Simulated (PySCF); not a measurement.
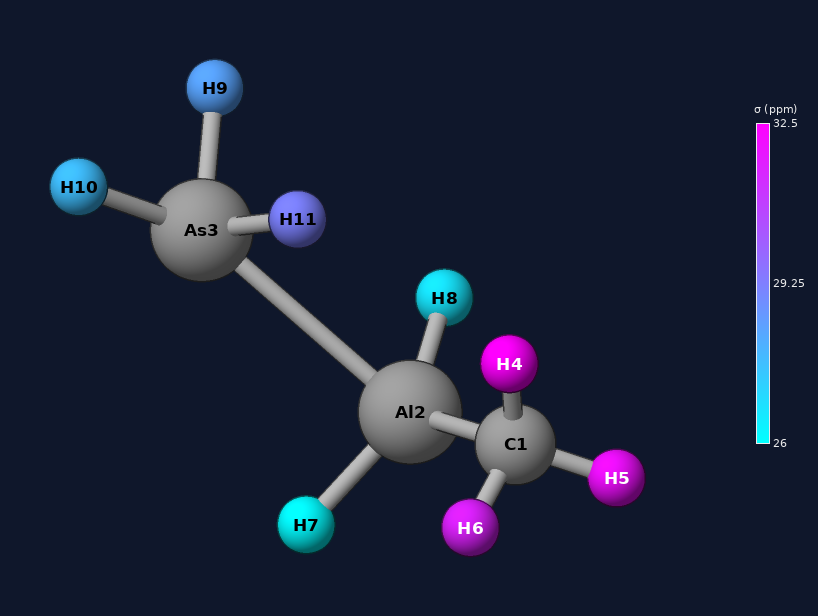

Atoms are coloured by their isotropic NMR shieldings (H only, the others grey). Geometry: a frame of a GFN2-xTB molecular-dynamics simulation, not a minimum. Method: GIAO PBE0/pcSseg-1 NMR shielding, non-relativistic, gas phase (PySCF 2.14.0).

Which H atom is the most shielded (lowest chemical shift)?

Answer. H4 (32.50 ppm).

Which H atom is the least shielded (highest chemical shift)?

Answer. H7 (26.12 ppm).

How wide is the range of H shifts?

Answer. 6.38 ppm.

Give the isotropic NMR shieldings of the H atoms atom by atom.

| atom | σ (ppm) |
| --- | --- |
| H4 | 32.50 |
| H5 | 32.10 |
| H6 | 31.64 |
| H7 | 26.12 |
| H8 | 26.63 |
| H9 | 28.31 |
| H10 | 27.64 |
| H11 | 29.18 |

Cost: the PBE0/pcSseg-1 NMR shielding run behind this (11 atoms in its input) needed 7.3 s (wall time) on one thread of Arm Neoverse V1, with a peak memory of 0.63 GiB. The host was shared with other jobs.
